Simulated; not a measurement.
# Be2N (built on the sites of a database entry of Ba2N): converging a phonon calculation, part 2 of 3

Aim: how dense must the meshes and how high the cutoff be for the phonons of Be2N (built on the sites of a database entry of Ba2N)?

DFT PBEsol, scalar-relativistic, plane waves, PAW.

So far, highest frequency on the path or at a solved wavevector (cm⁻¹): step 3 (response at finite wavevector) 879; step 4 (k-mesh 18×18×18, q mesh 2×2×2) 830; step 5 (k-mesh 18×18×18, q mesh 3×3×3) 880. The relaxed cell has a = 2.648, c = 12.048 Å (conventional setting).

The structure was built from a prototype and need not be the compound's stable phase.

## 8. Another k mesh, k-mesh 14×14×14, q mesh 2×2×2

The k mesh is changed to 14×14×14 on a small fixed q mesh, to find the coarsest that serves.

input.yaml

```yaml
crystal:
  lattice:
    - [1.3238019118, 0.7642973901, 4.0160918286]
    - [-1.3238019118, 0.7642973901, 4.0160918286]
    - [0.0, -1.5285947803, 4.0160918286]
  atoms:
    - { symbol: Be, position: [0.2672013696, 0.2672013696, 0.2672013696] }
    - { symbol: Be, position: [0.7327986304, 0.7327986304, 0.7327986304] }
    - { symbol: "N", position: [0.0, 0.0, 0.0] }
kpoints:
  mp_grid: { grid: [14, 14, 14] }
hamiltonian:
  xc: pbesol
scf:
  occupations: { method: methfessel_paxton, width: 0.15 }
output:
  eigenvalues: true
phonons:
  method: dfpt
  qmesh: [2, 2, 2]
  temperatures: { t_max: 1000, t_step: 50 }
  qpath:
    path:
      - [[0.0, 0.0, 0.0], [0.5, 0.5, 0.5], [0.80918839, 0.19081161, 0.5]]
      - [[0.5, -0.19081161, 0.19081161], [0.5, 0.0, 0.0], [0.0, 0.0, 0.0], [0.34540581, -0.34540581, 0.0]]
      - [[0.65459419, 0.0, 0.34540581], [0.5, 0.0, 0.5], [0.0, 0.0, 0.0]]
    npoints: 10
```

Command:

```
$ dft run input.yaml --threads 8 --pin off --max-ram 14336MiB --backend cpu --events-out ev --progress --plain --runs-dir out
```

Numbers of over 12 decimals in the logs are rounded to 6 here.

Output:

```text
[...]
Crystal: 3 atoms, lattice volume = 24.380 Å³
Basis set: ecut = 420 eV, 481 PW (Γ), exchange–correlation on 60×60×60 points (8 copies of the dense FFT grid, shifted against one another)
Bands: 9, of which v1, the nominal top of the filled ones, is band 5 counted from 1 (4 counted from 0)
Symmetry: 12 space group operations
k-points: 288 of 2744
[...]
--- Band table (eV; the first three rows and the last of 288) ---
[...]
ASR residual: 1.669e-4 → 0.000e0 eV/Å²; symmetrization residual: 4.155e-7 eV/Å²
  ASR residual per site (eV/Å²): 6.05e-5 6.05e-5 1.67e-4
  Γ frequencies (cm⁻¹): 0.00 0.00 0.00 526.36 526.36 566.06 718.78 718.78 779.46
--- Phonons (arbitrary-q DFPT): 4 irreducible q on the 2×2×2 mesh ---
[...]
interpolated dispersion: 73 rows × 9 modes
[...]
[key lines of the parts left out:]
SCF converged after 7 iterations
Free energy (F): -560.622198 eV
Fermi energy:    8.368000 eV
```

It took 41 s on 8 threads of Intel Xeon Platinum 8488C (Sapphire Rapids), shared host; peak memory 1.1 GiB.

Frequencies (cm⁻¹) solved at each irreducible wavevector; negative means imaginary. Frequencies by wavevector, by row:

| q in reciprocal lattice units | star | mode 1 | mode 2 | mode 3 | mode 4 | mode 5 | mode 6 | mode 7 | mode 8 | mode 9 |
| --- | --- | --- | --- | --- | --- | --- | --- | --- | --- | --- |
| 0 0 0 | 1 | 0 | 0 | 0 | 526.4 | 526.4 | 566.1 | 718.8 | 718.8 | 779.5 |
| 0 0 -0.5 | 3 | -297.1 | 298.6 | 420.4 | 424.2 | 512.5 | 616.2 | 736.1 | 736.6 | 820.9 |
| 0 -0.5 -0.5 | 3 | -285.4 | 370.4 | 387.7 | 405.3 | 452.5 | 590.5 | 639.4 | 736.9 | 829.4 |
| -0.5 -0.5 -0.5 | 1 | 29.8 | 29.8 | 191.7 | 403 | 521.5 | 521.5 | 720.3 | 720.3 | 771 |

The highest optical mode at the zone centre (no LO-TO term) is 779.5 cm⁻¹, -0.9 cm⁻¹ against the base run.

## 9. Another k mesh, k-mesh 18×18×18, q mesh 2×2×2

The k mesh is changed to 18×18×18 on a small fixed q mesh, to find the coarsest that serves.

Edit input.yaml of step 8 so:

```diff
@@ -10,3 +10,3 @@
 kpoints:
-  mp_grid: { grid: [14, 14, 14] }
+  mp_grid: { grid: [18, 18, 18] }
 hamiltonian:
```

Output:

```text
[...]
Crystal: 3 atoms, lattice volume = 24.380 Å³
Basis set: ecut = 420 eV, 481 PW (Γ), exchange–correlation on 60×60×60 points (8 copies of the dense FFT grid, shifted against one another)
Bands: 9, of which v1, the nominal top of the filled ones, is band 5 counted from 1 (4 counted from 0)
Symmetry: 12 space group operations
k-points: 580 of 5832
[...]
Fermi energy:    8.373308 eV
[...]
--- Band table (eV; the first three rows and the last of 580) ---
[...]
ASR residual: 1.728e-4 → 0.000e0 eV/Å²; symmetrization residual: 4.374e-7 eV/Å²
  ASR residual per site (eV/Å²): 6.03e-5 6.03e-5 1.73e-4
  Γ frequencies (cm⁻¹): 0.00 0.00 0.00 526.71 526.71 565.13 719.19 719.19 778.68
--- Phonons (arbitrary-q DFPT): 4 irreducible q on the 2×2×2 mesh ---
[...]
interpolated dispersion: 73 rows × 9 modes
[...]
[key lines of the parts left out:]
SCF converged after 7 iterations
Free energy (F): -560.623951 eV
```

Elapsed: 88 s, on 8 threads; peak memory 1.9 GiB; 9.8 min of CPU time.

Frequencies (cm⁻¹) solved at each irreducible wavevector; negative means imaginary. Frequencies by wavevector, by row:

| q in reciprocal lattice units | star | mode 1 | mode 2 | mode 3 | mode 4 | mode 5 | mode 6 | mode 7 | mode 8 | mode 9 |
| --- | --- | --- | --- | --- | --- | --- | --- | --- | --- | --- |
| 0 0 0 | 1 | 0 | 0 | 0 | 526.7 | 526.7 | 565.1 | 719.2 | 719.2 | 778.7 |
| 0 0 -0.5 | 3 | -300.3 | 295.4 | 416.8 | 424 | 510.4 | 614 | 736.1 | 736.1 | 819.9 |
| 0 -0.5 -0.5 | 3 | -279.3 | 369.1 | 388.3 | 403.5 | 452.6 | 575.4 | 639.4 | 736.8 | 830.2 |
| -0.5 -0.5 -0.5 | 1 | 31.2 | 31.2 | 184.5 | 368.3 | 521.5 | 521.5 | 720.5 | 720.5 | 767.4 |

The highest optical mode at the zone centre (no LO-TO term) is 778.7 cm⁻¹, -1.6 cm⁻¹ against the base run.

## 10. Another k mesh, k-mesh 28×28×28, q mesh 2×2×2

The k mesh is changed to 28×28×28 on a small fixed q mesh, to find the coarsest that serves.

Edit input.yaml of step 9 so:

```diff
@@ -10,3 +10,3 @@
 kpoints:
-  mp_grid: { grid: [18, 18, 18] }
+  mp_grid: { grid: [28, 28, 28] }
 hamiltonian:
```

Output:

```text
[...]
Crystal: 3 atoms, lattice volume = 24.380 Å³
Basis set: ecut = 420 eV, 481 PW (Γ), exchange–correlation on 60×60×60 points (8 copies of the dense FFT grid, shifted against one another)
Bands: 9, of which v1, the nominal top of the filled ones, is band 5 counted from 1 (4 counted from 0)
Symmetry: 12 space group operations
k-points: 2045 of 21952
[...]
Fermi energy:    8.365788 eV
[...]
--- Band table (eV; the first three rows and the last of 2045) ---
[...]
ASR residual: 1.669e-4 → 0.000e0 eV/Å²; symmetrization residual: 6.595e-7 eV/Å²
  ASR residual per site (eV/Å²): 6.06e-5 6.06e-5 1.67e-4
  Γ frequencies (cm⁻¹): 0.00 0.00 0.00 526.74 526.74 565.02 719.40 719.40 781.76
--- Phonons (arbitrary-q DFPT): 4 irreducible q on the 2×2×2 mesh ---
[...]
interpolated dispersion: 73 rows × 9 modes
[...]
[key lines of the parts left out:]
SCF converged after 7 iterations
Free energy (F): -560.625110 eV
```

It took 5.1 min on 8 threads; peak memory 6 GiB; 34 min of CPU time.

The highest optical mode at the zone centre (no LO-TO term) is 781.8 cm⁻¹, +1.4 cm⁻¹ against the base run.

## 11. Comparing the runs

Times are for 8 threads of Intel Xeon Platinum 8488C (Sapphire Rapids), shared host. The runs compared:

| no. | k-mesh | lowest mode on the q mesh (acoustic modes at Γ apart) (cm⁻¹) | highest frequency on the path or at a solved wavevector (cm⁻¹) | time | memory (GiB) |
| --- | --- | --- | --- | --- | --- |
| 1 | 14×14×14 | -297.1 | 829.4 | 41 s | 1.1 |
| 2 | 18×18×18 | -300.3 | 830.2 | 88 s | 1.9 |
| 3 | 28×28×28 | -296.0 | 830.7 | 5.1 min | 6.0 |

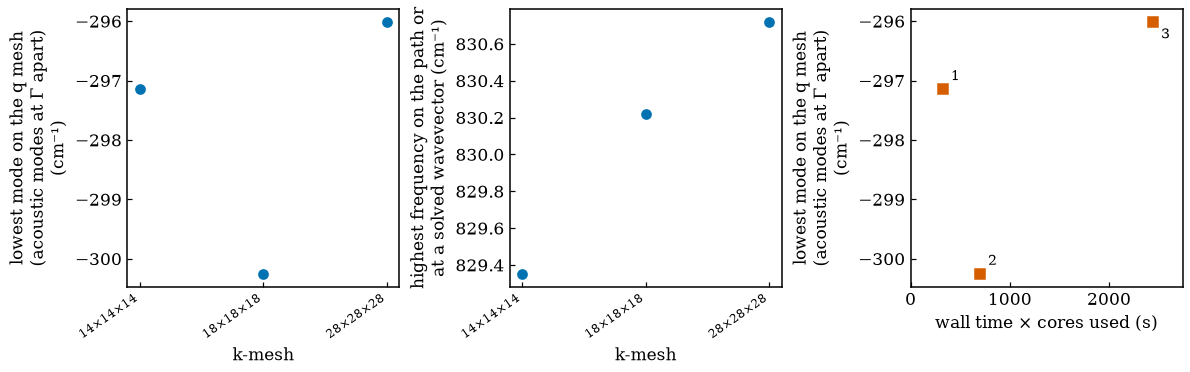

The series as plots; the last panel sets the first result against cost, with the runs numbered as in the table.

The runs together. Phonon density of states against wavenumber; read off at these points; values in 1/cm⁻¹/cell:

| wavenumber (cm⁻¹) | 14×14×14 | 18×18×18 | 28×28×28 |
| --- | --- | --- | --- |
| -300.0 | 0.00911 | 0.00918 | 0.00954 |
| -250.0 | 0.00355 | 0.00368 | 0.00377 |
| -200.0 | 0.00205 | 0.00209 | 0.00213 |
| -150.0 | 0.00130 | 0.00131 | 0.00133 |
| -100.0 | 7.6e-4 | 7.3e-4 | 7.5e-4 |
| -50.0 | 3.8e-4 | 3.9e-4 | 3.9e-4 |
| 0.0 | 3.0e-4 | 3.2e-4 | 3.0e-4 |
| 50.0 | 6.8e-4 | 6.7e-4 | 6.6e-4 |
| 100.0 | 0.00132 | 0.00130 | 0.00129 |
| 150.0 | 0.00193 | 0.00191 | 0.00189 |
| 200.0 | 0.00245 | 0.00242 | 0.00241 |
| 250.0 | 0.00462 | 0.00508 | 0.00507 |
| 300.0 | 0.0109 | 0.0110 | 0.0111 |
| 350.0 | 0.00966 | 0.00988 | 0.00966 |
| 385.0 | 0.0172 | 0.0180 | 0.0181 |
| 400.0 | 0.0146 | 0.0125 | 0.0134 |
| 450.0 | 0.0104 | 0.0106 | 0.0106 |
| 500.0 | 0.0227 | 0.0225 | 0.0225 |
| 515.0 | 0.0250 | 0.0247 | 0.0251 |
| 550.0 | 0.00786 | 0.00879 | 0.00839 |
| 600.0 | 0.0184 | 0.0178 | 0.0179 |
| 615.0 | 0.0196 | 0.0183 | 0.0188 |
| 650.0 | 0.00789 | 0.00777 | 0.00776 |
| 700.0 | 0.00539 | 0.00529 | 0.00537 |
| 735.0 | 0.0346 | 0.0345 | 0.0339 |
| 750.0 | 0.0231 | 0.0232 | 0.0236 |
| 800.0 | 0.0182 | 0.0181 | 0.0179 |

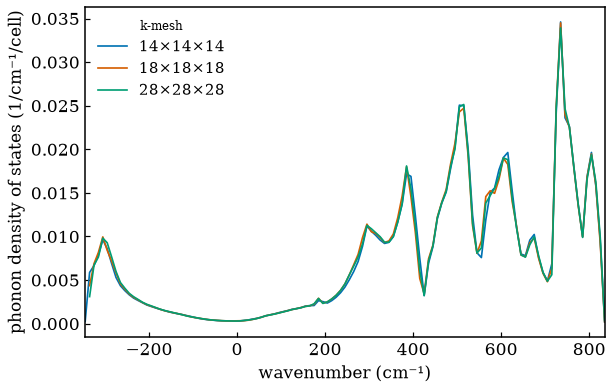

Phonon density of states against wavenumber.

The runs together, line Be. The partial phonon density of states, Be by wavenumber; read off at these points; values in 1/cm⁻¹/cell:

| wavenumber (cm⁻¹) | 14×14×14 | 18×18×18 | 28×28×28 |
| --- | --- | --- | --- |
| -350.0 | 3.6e-4 | - | - |
| -300.0 | 0.00347 | 0.00355 | 0.00364 |
| -250.0 | 0.00150 | 0.00155 | 0.00159 |
| -200.0 | 9.7e-4 | 9.5e-4 | 9.3e-4 |
| -150.0 | 6.0e-4 | 6.3e-4 | 6.5e-4 |
| -100.0 | 3.8e-4 | 3.7e-4 | 3.6e-4 |
| -50.0 | 2.2e-4 | 2.4e-4 | 2.5e-4 |
| 0.0 | 5.9e-5 | 6.7e-5 | 5.9e-5 |
| 50.0 | 2.8e-4 | 2.6e-4 | 2.9e-4 |
| 100.0 | 7.0e-4 | 6.5e-4 | 6.7e-4 |
| 150.0 | 0.00105 | 0.00106 | 0.00105 |
| 200.0 | 0.00149 | 0.00155 | 0.00155 |
| 250.0 | 0.00368 | 0.00415 | 0.00410 |
| 300.0 | 0.00929 | 0.00938 | 0.00935 |
| 350.0 | 0.00814 | 0.00840 | 0.00817 |
| 390.9 | 0.0136 | 0.0128 | 0.0131 |
| 400.0 | 0.0119 | 0.0104 | 0.0111 |
| 450.0 | 0.00862 | 0.00881 | 0.00871 |
| 500.0 | 0.0187 | 0.0185 | 0.0185 |
| 550.0 | 0.00707 | 0.00802 | 0.00774 |
| 600.0 | 0.0146 | 0.0141 | 0.0143 |
| 612.6 | 0.0154 | 0.0147 | 0.0149 |
| 650.0 | 0.00784 | 0.00778 | 0.00777 |
| 700.0 | 0.00517 | 0.00510 | 0.00523 |
| 734.8 | 0.0126 | 0.0126 | 0.0125 |
| 750.0 | 0.0106 | 0.0106 | 0.0106 |
| 800.0 | 0.00264 | 0.00261 | 0.00264 |
| 850.0 | 9.3e-6 | 1.2e-5 | 1.6e-5 |

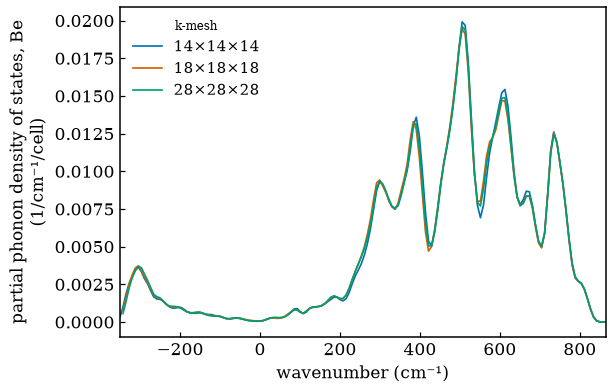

Partial phonon density of states, Be against wavenumber.

## 12. Another cutoff, cutoff 170 eV, k-mesh 18×18×18

The cutoff is set to 170 eV on a small fixed q mesh.

Edit input.yaml of step 10 so:

```diff
@@ -10,3 +10,3 @@
 kpoints:
-  mp_grid: { grid: [28, 28, 28] }
+  mp_grid: { grid: [18, 18, 18] }
 hamiltonian:
@@ -27 +27,3 @@
     npoints: 10
+basis:
+  ecutwfc: 170
```

Output:

```text
Warning: basis.ecutwfc = 170 eV is below the records' recommended 420 eV, and the density's cutoff is lower with it unless basis.ecutrho_ratio is high enough to keep the records' density cutoff: compare with a run at a higher cutoff
[...]
Crystal: 3 atoms, lattice volume = 24.380 Å³
Basis set: ecut = 170 eV, 129 PW (Γ), exchange–correlation on 40×40×40 points (8 copies of the dense FFT grid, shifted against one another)
Bands: 9, of which v1, the nominal top of the filled ones, is band 5 counted from 1 (4 counted from 0)
Symmetry: 12 space group operations
k-points: 580 of 5832
[...]
SCF iter   1: F=—  HF=-554.734387 eV  |F-HF|=—  |Δ(HF+E_count)|=         —  Δρ=1.21e-1  dr2=2.33e0  ethr=1.77e-3  ⟨swp⟩=5.2  Hψ=34656  notcnv=0
[...]
SCF iter   8: F=-553.884141 eV  HF=-553.884141 eV  |F-HF|=1.14e-13  |Δ(HF+E_count)|=  7.84e-12  S|Δr|=    0.00e0  Δρ=2.01e-8  dr2=5.07e-14  ethr=1.00e-12  ⟨swp⟩=5.5  Hψ=17860  notcnv=0
SCF 1 converged in 8 iterations: F = -553.884141 eV  dr2 = 5.07e-14
[...]
SCF converged after 8 iterations
[...]
Free energy (F): -553.884141 eV
[...]
Internal energy: -553.883655 eV  (E = F + TS)
E sigma→0 (E₀):  -553.884020 eV
Entropy (-TS):   -0.000486 eV (-0.162 meV/atom)
Fermi energy:    8.591474 eV
[...]
--- Band table (eV; the first three rows and the last of 580) ---
[...]
ASR residual: 5.987e-4 → 0.000e0 eV/Å²; symmetrization residual: 3.169e-7 eV/Å²
  ASR residual per site (eV/Å²): 5.99e-4 5.99e-4 1.26e-4
  Γ frequencies (cm⁻¹): 0.00 0.00 0.00 532.24 561.61 561.61 762.01 762.01 782.00
--- Phonons (arbitrary-q DFPT): 4 irreducible q on the 2×2×2 mesh ---
[...]
interpolated dispersion: 73 rows × 9 modes
[...]
```

The job ended after 33 s (8 threads; peak memory 1.2 GiB; 3.6 min of CPU time).

The run finished; it serves as a test, and its numbers are not taken as the result.

## 13. Another cutoff, cutoff 230 eV, k-mesh 18×18×18

The cutoff is set to 230 eV on a small fixed q mesh.

Edit input.yaml of step 12 so:

```diff
@@ -28,2 +28,2 @@
 basis:
-  ecutwfc: 170
+  ecutwfc: 230
```

Output:

```text
[...]
Crystal: 3 atoms, lattice volume = 24.380 Å³
Basis set: ecut = 230 eV, 195 PW (Γ), exchange–correlation on 48×48×48 points (8 copies of the dense FFT grid, shifted against one another)
Bands: 9, of which v1, the nominal top of the filled ones, is band 5 counted from 1 (4 counted from 0)
Symmetry: 12 space group operations
k-points: 580 of 5832
[...]
SCF iter   1: F=—  HF=-559.103040 eV  |F-HF|=—  |Δ(HF+E_count)|=         —  Δρ=4.92e-2  dr2=3.71e-1  ethr=1.77e-3  ⟨swp⟩=5.1  Hψ=36824  notcnv=0
[...]
SCF iter   7: F=-558.992179 eV  HF=-558.992179 eV  |F-HF|=5.68e-13  |Δ(HF+E_count)|=  3.22e-11  S|Δr|=    0.00e0  Δρ=6.25e-8  dr2=4.32e-13  ethr=1.00e-12  ⟨swp⟩=5.7  Hψ=18671  notcnv=0
SCF 1 converged in 7 iterations: F = -558.992179 eV  dr2 = 4.32e-13
[...]
SCF converged after 7 iterations
[...]
Free energy (F): -558.992179 eV
[...]
Internal energy: -558.991818 eV  (E = F + TS)
E sigma→0 (E₀):  -558.992089 eV
Entropy (-TS):   -0.000360 eV (-0.120 meV/atom)
Fermi energy:    8.415145 eV
[...]
--- Band table (eV; the first three rows and the last of 580) ---
[...]
ASR residual: 1.360e-5 → 0.000e0 eV/Å²; symmetrization residual: 2.780e-7 eV/Å²
  ASR residual per site (eV/Å²): 1.36e-5 1.36e-5 1.34e-5
  Γ frequencies (cm⁻¹): 0.00 0.00 0.00 567.87 567.87 602.92 788.52 794.70 794.70
--- Phonons (arbitrary-q DFPT): 4 irreducible q on the 2×2×2 mesh ---
[...]
interpolated dispersion: 73 rows × 9 modes
[...]
```

Run time: 43 s. Hardware: 8 threads; peak memory 1.3 GiB; 4.7 min of CPU time.

The run finished; it serves as a test, and its numbers are not taken as the result.

## 14. Another cutoff, cutoff 290 eV, k-mesh 18×18×18

The cutoff is set to 290 eV on a small fixed q mesh.

Edit input.yaml of step 13 so:

```diff
@@ -28,2 +28,2 @@
 basis:
-  ecutwfc: 230
+  ecutwfc: 290
```

Output:

```text
[...]
Crystal: 3 atoms, lattice volume = 24.380 Å³
Basis set: ecut = 290 eV, 269 PW (Γ), exchange–correlation on 48×48×48 points (8 copies of the dense FFT grid, shifted against one another)
Bands: 9, of which v1, the nominal top of the filled ones, is band 5 counted from 1 (4 counted from 0)
Symmetry: 12 space group operations
k-points: 580 of 5832
[...]
SCF iter   1: F=—  HF=-560.297204 eV  |F-HF|=—  |Δ(HF+E_count)|=         —  Δρ=2.30e-2  dr2=9.59e-2  ethr=1.77e-3  ⟨swp⟩=5.1  Hψ=37617  notcnv=0
[...]
SCF iter   7: F=-560.270803 eV  HF=-560.270803 eV  |F-HF|=7.96e-13  |Δ(HF+E_count)|=  9.89e-12  S|Δr|=    0.00e0  Δρ=7.79e-8  dr2=9.46e-13  ethr=1.00e-12  ⟨swp⟩=5.6  Hψ=18617  notcnv=0
SCF 1 converged in 7 iterations: F = -560.270803 eV  dr2 = 9.46e-13
[...]
SCF converged after 7 iterations
[...]
Free energy (F): -560.270803 eV
[...]
Internal energy: -560.270533 eV  (E = F + TS)
E sigma→0 (E₀):  -560.270736 eV
Entropy (-TS):   -0.000271 eV (-0.090 meV/atom)
Fermi energy:    8.377054 eV
[...]
--- Band table (eV; the first three rows and the last of 580) ---
[...]
ASR residual: 9.848e-5 → 0.000e0 eV/Å²; symmetrization residual: 3.352e-7 eV/Å²
  ASR residual per site (eV/Å²): 7.79e-5 7.79e-5 9.85e-5
  Γ frequencies (cm⁻¹): 0.00 0.00 0.00 531.48 531.48 572.32 726.92 726.92 781.83
--- Phonons (arbitrary-q DFPT): 4 irreducible q on the 2×2×2 mesh ---
[...]
interpolated dispersion: 73 rows × 9 modes
[...]
```

Elapsed: 48 s, on 8 threads; peak memory 1.5 GiB; 5.2 min of CPU time.

The run finished; it serves as a test, and its numbers are not taken as the result.

## 15. Another cutoff, cutoff 360 eV, k-mesh 18×18×18

The cutoff is set to 360 eV on a small fixed q mesh.

Edit input.yaml of step 14 so:

```diff
@@ -28,2 +28,2 @@
 basis:
-  ecutwfc: 290
+  ecutwfc: 360
```

Output:

```text
[...]
Crystal: 3 atoms, lattice volume = 24.380 Å³
Basis set: ecut = 360 eV, 367 PW (Γ), exchange–correlation on 54×54×54 points (8 copies of the dense FFT grid, shifted against one another)
Bands: 9, of which v1, the nominal top of the filled ones, is band 5 counted from 1 (4 counted from 0)
Symmetry: 12 space group operations
k-points: 580 of 5832
[...]
Fermi energy:    8.373627 eV
[...]
--- Band table (eV; the first three rows and the last of 580) ---
[...]
ASR residual: 1.757e-4 → 0.000e0 eV/Å²; symmetrization residual: 6.025e-7 eV/Å²
  ASR residual per site (eV/Å²): 6.92e-7 6.92e-7 1.76e-4
  Γ frequencies (cm⁻¹): 0.00 0.00 0.00 525.53 525.53 563.94 717.17 717.17 778.59
--- Phonons (arbitrary-q DFPT): 4 irreducible q on the 2×2×2 mesh ---
[...]
interpolated dispersion: 73 rows × 9 modes
[...]
[key lines of the parts left out:]
SCF converged after 7 iterations
Free energy (F): -560.579028 eV
```

Wall time 69 s (8 threads); peak memory 1.7 GiB; 7.7 min of CPU time.

Frequencies (cm⁻¹) solved at each irreducible wavevector; negative means imaginary. Frequencies by wavevector, by row:

| q in reciprocal lattice units | star | mode 1 | mode 2 | mode 3 | mode 4 | mode 5 | mode 6 | mode 7 | mode 8 | mode 9 |
| --- | --- | --- | --- | --- | --- | --- | --- | --- | --- | --- |
| 0 0 0 | 1 | 0 | 0 | 0 | 525.5 | 525.5 | 563.9 | 717.2 | 717.2 | 778.6 |
| 0 0 -0.5 | 3 | -299.5 | 294.1 | 415 | 423.3 | 509.4 | 612.7 | 733.3 | 735.4 | 815.2 |
| 0 -0.5 -0.5 | 3 | -278.6 | 368.5 | 387.8 | 402.7 | 450.9 | 574.4 | 637.8 | 734 | 825.6 |
| -0.5 -0.5 -0.5 | 1 | 32.7 | 32.7 | 185 | 367 | 520.3 | 520.3 | 718.5 | 718.5 | 767.2 |

The highest optical mode at the zone centre (no LO-TO term) is 778.6 cm⁻¹, -1.7 cm⁻¹ against the base run.

## 16. Another cutoff, cutoff 550 eV, k-mesh 18×18×18

The cutoff is set to 550 eV on a small fixed q mesh.

Edit input.yaml of step 15 so:

```diff
@@ -28,2 +28,2 @@
 basis:
-  ecutwfc: 360
+  ecutwfc: 550
```

Output:

```text
[...]
Crystal: 3 atoms, lattice volume = 24.380 Å³
Basis set: ecut = 550 eV, 711 PW (Γ), exchange–correlation on 72×72×72 points (8 copies of the dense FFT grid, shifted against one another)
Bands: 9, of which v1, the nominal top of the filled ones, is band 5 counted from 1 (4 counted from 0)
Symmetry: 12 space group operations
k-points: 580 of 5832
[...]
Fermi energy:    8.373441 eV
[...]
--- Band table (eV; the first three rows and the last of 580) ---
[...]
ASR residual: 1.985e-4 → 0.000e0 eV/Å²; symmetrization residual: 2.894e-7 eV/Å²
  ASR residual per site (eV/Å²): 1.01e-5 1.01e-5 1.99e-4
  Γ frequencies (cm⁻¹): 0.00 0.00 0.00 526.87 526.87 565.31 719.46 719.46 778.73
--- Phonons (arbitrary-q DFPT): 4 irreducible q on the 2×2×2 mesh ---
[...]
interpolated dispersion: 73 rows × 9 modes
[...]
[key lines of the parts left out:]
SCF converged after 7 iterations
Free energy (F): -560.628822 eV
```

Wall time 2.2 min (8 threads); peak memory 2.5 GiB; 15 min of CPU time.

Frequencies (cm⁻¹) solved at each irreducible wavevector; negative means imaginary. Frequencies by wavevector, by row:

| q in reciprocal lattice units | star | mode 1 | mode 2 | mode 3 | mode 4 | mode 5 | mode 6 | mode 7 | mode 8 | mode 9 |
| --- | --- | --- | --- | --- | --- | --- | --- | --- | --- | --- |
| 0 0 0 | 1 | 0 | 0 | 0 | 526.9 | 526.9 | 565.3 | 719.5 | 719.5 | 778.7 |
| 0 0 -0.5 | 3 | -300.1 | 295.6 | 417 | 424 | 510.5 | 614.1 | 736.2 | 736.4 | 820 |
| 0 -0.5 -0.5 | 3 | -279 | 369.2 | 388.4 | 403.6 | 452.8 | 575.5 | 639.5 | 737.1 | 830.3 |
| -0.5 -0.5 -0.5 | 1 | 31.6 | 31.6 | 184.8 | 368.7 | 521.7 | 521.7 | 720.7 | 720.7 | 767.4 |

The highest optical mode at the zone centre (no LO-TO term) is 778.7 cm⁻¹, -1.6 cm⁻¹ against the base run.

[end of part 2 of 3]

[Logs are printed without paths, hosts, clocks, repeated set-up lines and the standing remarks that a program may print on its own settings, such as how far it seeks lower states.]

[Hosts, paths, dates, database ids (printed as entryN), source tags and the programs' standing remarks are cut or masked in the printed files.]
